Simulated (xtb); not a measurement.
**Energy and gradient calculation, with input and output: CH4AlFOS (charge +1)**

The run: energy and gradient calculation of CH4AlFOS, charge +1, multiplicity 2. Method and program: GFN1-xTB (xtb 6.7.1).

The geometry is that of the parent species in another charge or spin state. The geometry comes from this level: PBE0-D4/def2-TZVP.

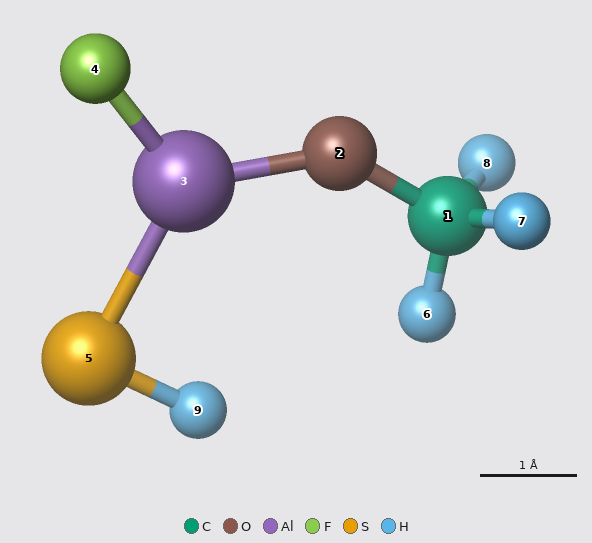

**Figure 1.** The structure as given in the input (ball-and-stick view, seen at a tilt; atoms are numbered from 1 in the order of the input). Sticks mark near contacts.

**Key numbers**

```json
{"quantity": "outcome", "value": "converged"}
{"quantity": "electrons treated", "value": "29"}
{"quantity": "total energy", "value": "−18.696234 hartree"}
{"quantity": "dispersion energy", "value": "−0.002694 hartree"}
{"quantity": "basis functions", "value": "40"}
{"quantity": "largest force", "value": "1.474 eV/Å"}
{"quantity": "hardware", "value": "1 thread of Arm Neoverse N1, 98 GiB of memory available, shared host"}
{"quantity": "peak memory", "value": "0.071 GiB"}
```

**Input file (geom.xyz)**
```
9

C     -0.37990    -1.41360     0.12400
O      0.37980    -0.53340    -0.64820
Al     0.76210     1.08880    -0.70030
F      1.76160     1.62210    -1.88530
S      0.01980     2.55860     0.70810
H     -0.86780    -0.91790     0.97290
H      0.25810    -2.20950     0.51950
H     -1.15870    -1.87510    -0.49060
H     -0.68650     1.63380     1.38290
```

Run as:
```bash
xtb --grad --gfn 1 -c 1 -u 1 --json -- geom.xyz > out.txt 2> xtb.err
```

**What the program printed**
```
* xtb version 6.7.1
   ID    Z sym.   atoms
    1    6 C      1
    2    8 O      2
    3   13 Al     3
    4    9 F      4
    5   16 S      5
    6    1 H      6-9

           -------------------------------------------------
          |                Calculation Setup                |
           -------------------------------------------------

          program call               : xtb --grad --gfn 1 -c 1 -u 1 --json -- geom.xyz
          coordinate file            : geom.xyz
          omp threads                :                     1

           -------------------------------------------------
          |                 G F N 1 - x T B                 |
           -------------------------------------------------

      * Hamiltonian:
        H0-scaling (s, p, d)           1.850000    2.250000    2.000000
        zeta-weighting                 0.000000
      * Dispersion:
        s8                             2.400000
        a1                             0.630000
        a2                             5.000000
        s9                             0.000000
      * Repulsion:
        kExp                           1.500000
        rExp                           1.000000
      * Coulomb:
        alpha                          2.000000
        third order                    atomic
        anisotropic                    false
      * Halogen bond correction:
        rad-scale                      1.300000
        damping                        0.440000

          ...................................................
          :                      SETUP                      :
          :.................................................:
          :  # basis functions                  40          :
          :  # atomic orbitals                  38          :
          :  # shells                           20          :
          :  # electrons                        29          :
          :  # halogen bonds                     0          :
          :  max. iterations                   250          :
          :  Hamiltonian                  GFN1-xTB          :
          :  restarted?                      false          :
          :  GBSA solvation                  false          :
          :  PC potential                    false          :
          :  electronic temp.          300.0000000     K    :
          :  accuracy                    1.0000000          :
          :  -> integral cutoff          0.2500000E+02      :
          :  -> integral neglect         0.1000000E-07      :
          :  -> SCF convergence          0.1000000E-05 Eh   :
          :  -> wf. convergence          0.2000000E-04 e    :
          :  Broyden damping             0.4000000          :
          :  net charge                          1          :
          :  unpaired electrons                  1          :
          ...................................................

 iter      E             dE          RMSdq      gap      omega  full diag
   1    -18.6661471 -0.186661E+02  0.674E+00    4.98       0.0  T
   2    -18.5708552  0.952919E-01  0.492E+00    3.61       1.0  T
   3    -18.5652653  0.558982E-02  0.431E+00    4.22       1.0  T
   4    -18.7760767 -0.210811E+00  0.118E+00    5.27       1.0  T
   5    -18.7597298  0.163469E-01  0.113E+00    4.79       1.0  T
   6    -18.7076479  0.520819E-01  0.191E+00    4.91       1.0  T
   7    -18.7365715 -0.289236E-01  0.164E+00    4.81       1.0  T
   8    -18.7709290 -0.343575E-01  0.100E+00    4.96       1.0  T
   9    -18.7823971 -0.114681E-01  0.653E-01    5.00       1.0  T
  10    -18.7889712 -0.657407E-02  0.274E-01    5.00       1.0  T
  11    -18.7842222  0.474895E-02  0.531E-01    5.02       1.0  T
  12    -18.7904865 -0.626425E-02  0.785E-02    5.01       1.0  T
  13    -18.7906303 -0.143836E-03  0.957E-03    5.02       3.5  T
  14    -18.7906276  0.267860E-05  0.148E-02    5.02       2.3  T
  15    -18.7906294 -0.183110E-05  0.119E-02    5.02       2.8  T
  16    -18.7906325 -0.307678E-05  0.126E-03    5.02      26.4  T
  17    -18.7906326 -0.344815E-07  0.266E-04    5.02     125.1  T
  18    -18.7906326  0.102518E-08  0.341E-04    5.02      97.7  T
  19    -18.7906326 -0.146563E-08  0.217E-04    5.02     153.7  T
  20    -18.7906326 -0.964782E-09  0.471E-05    5.02     707.4  T
  21    -18.7906326 -0.386109E-10  0.215E-05    5.02    1552.7  T

   *** convergence criteria satisfied after 21 iterations ***

         #    Occupation            Energy/Eh            Energy/eV
      -------------------------------------------------------------
         1        2.0000           -1.1322258             -30.8094
       ...           ...                  ...                  ...
         9        2.0000           -0.7369028             -20.0521
        10        2.0000           -0.7124748             -19.3874
        11        2.0000           -0.7083946             -19.2764
        12        2.0000           -0.7002136             -19.0538
        13        1.9936           -0.6878225             -18.7166
        14        1.5447           -0.6831992             -18.5908
        15        1.4617           -0.6828831             -18.5822 (HOMO)
        16                         -0.4985537             -13.5663 (LUMO)
        17                         -0.4038402             -10.9891
        18                         -0.3532139              -9.6114
        19                         -0.3252854              -8.8515
        20                         -0.3165187              -8.6129
       ...                                ...                  ...
        38                          0.8770312              23.8652
      -------------------------------------------------------------
                  HL-Gap            0.1843294 Eh            5.0159 eV
             Fermi-level           -0.6368736 Eh          -17.3302 eV

 SCC (total)                   0 d,  0 h,  0 min,  0.015 sec
 SCC setup                      ...        0 min,  0.000 sec (  0.628%)
 Dispersion                     ...        0 min,  0.000 sec (  0.360%)
 classical contributions        ...        0 min,  0.000 sec (  0.054%)
 integral evaluation            ...        0 min,  0.003 sec ( 16.696%)
 iterations                     ...        0 min,  0.008 sec ( 49.844%)
 molecular gradient             ...        0 min,  0.005 sec ( 31.035%)
 printout                       ...        0 min,  0.000 sec (  1.290%)

         :::::::::::::::::::::::::::::::::::::::::::::::::::::
         ::                     SUMMARY                     ::
         :::::::::::::::::::::::::::::::::::::::::::::::::::::
         :: total energy             -18.696233656186 Eh    ::
         :: gradient norm              0.043279257660 Eh/a0 ::
         :: HOMO-LUMO gap              5.015857516249 eV    ::
         ::.................................................::
         :: SCC energy               -18.790632557023 Eh    ::
         :: -> electrostatic           0.158122281023 Eh    ::
         :: repulsion energy           0.097092536881 Eh    ::
         :: dispersion energy         -0.002693636044 Eh    ::
         :: halogen bond corr.         0.000000000000 Eh    ::
         :: add. restraining           0.000000000000 Eh    ::
         :: total charge               1.000000000000 e     ::
         :::::::::::::::::::::::::::::::::::::::::::::::::::::

           -------------------------------------------------
          |                Property Printout                |
           -------------------------------------------------

    * Orbital Energies and Occupations

         #    Occupation            Energy/Eh            Energy/eV
      -------------------------------------------------------------
         1        2.0000           -1.1322258             -30.8094
       ...           ...                  ...                  ...
         3        2.0000           -0.9990006             -27.1842
         4        2.0000           -0.8808619             -23.9695
         5        2.0000           -0.8144698             -22.1629
         6        2.0000           -0.8041850             -21.8830
         7        2.0000           -0.7967018             -21.6794
         8        2.0000           -0.7757556             -21.1094
         9        2.0000           -0.7369028             -20.0521
        10        2.0000           -0.7124748             -19.3874
        11        2.0000           -0.7083946             -19.2764
        12        2.0000           -0.7002136             -19.0538
        13        1.9936           -0.6878225             -18.7166
        14        1.5447           -0.6831992             -18.5908
        15        1.4617           -0.6828831             -18.5822 (HOMO)
        16                         -0.4985537             -13.5663 (LUMO)
        17                         -0.4038402             -10.9891
        18                         -0.3532139              -9.6114
        19                         -0.3252854              -8.8515
        20                         -0.3165187              -8.6129
        21                         -0.3039352              -8.2705
        22                         -0.3018993              -8.2151
        23                         -0.2923775              -7.9560
        24                         -0.2902467              -7.8980
        25                         -0.2726149              -7.4182
        26                         -0.2322568              -6.3200
       ...                                ...                  ...
        38                          0.8770312              23.8652
      -------------------------------------------------------------
                  HL-Gap            0.1843294 Eh            5.0159 eV
             Fermi-level           -0.6368736 Eh          -17.3302 eV

  Mulliken/CM5 charges         n(s)   n(p)   n(d)
     1      0.21198  0.09659   0.991  2.797  0.000
     2     -0.38851 -0.45897   1.658  4.731  0.000
     3      0.78422  0.74766   0.795  0.948  0.473
     4     -0.23028 -0.21419   1.770  5.461  0.000
     5      0.05322  0.01024   1.899  4.056 -0.008
     6      0.09181  0.15121   0.908  0.000  0.000
     7      0.12692  0.18618   0.873  0.000  0.000
     8      0.12123  0.18046   0.879  0.000  0.000
     9      0.22942  0.30083   0.771  0.000  0.000

Wiberg/Mayer (AO) data.
largest (>0.10) Wiberg bond orders for each atom

 ---------------------------------------------------------------------------
     #   Z sym  total        # sym  WBO       # sym  WBO       # sym  WBO
 ---------------------------------------------------------------------------
     1   6      3.786 --     2      0.988     8      0.901     7      0.891
                             6      0.890
     2   8      2.138 --     3      1.012     1      0.988
     3  13      3.380 --     4      1.145     5      1.096     2      1.012
     4   9      1.273 --     3      1.145
     5  16      2.191 --     3      1.096     9      0.899
     6   1      0.939 --     1      0.890
     7   1      0.939 --     1      0.891
     8   1      0.943 --     1      0.901
     9   1      0.948 --     5      0.899
 ---------------------------------------------------------------------------

Topologies differ in total number of bonds
Writing topology from bond orders to xtbtopo.mol

 dipole moment from electron density (au)
     X       Y       Z
  -0.8048   0.3183   1.2038  total (Debye):    3.769

           -------------------------------------------------
          | TOTAL ENERGY              -18.696233656186 Eh   |
          | GRADIENT NORM               0.043279257660 Eh/α |
          | HOMO-LUMO GAP               5.015857516249 eV   |
           -------------------------------------------------

------------------------------------------------------------------------
------------------------------------------------------------------------
 total:
 *  cpu-time:     0 d,  0 h,  0 min,  0.023 sec
 * ratio c/w:     0.998 speedup
 SCF:
 *  cpu-time:     0 d,  0 h,  0 min,  0.015 sec
 * ratio c/w:     0.998 speedup
```

**Standard error**
```
normal termination of xtb
```

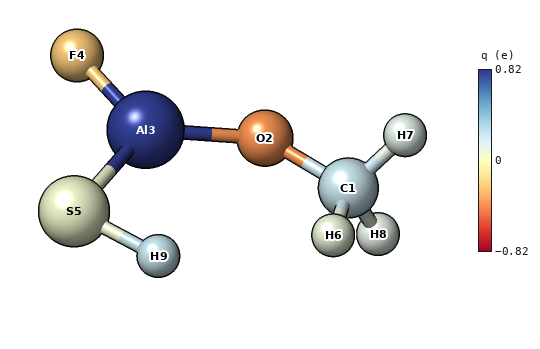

**Figure 2.** Mulliken charges, as the colour of each atom (ball-and-stick view, seen at a tilt; atoms are numbered from 1 in the order of the input). By element: C +0.21, O −0.39, Al +0.78, F −0.23, S +0.05 and H +0.09 to +0.23 e.
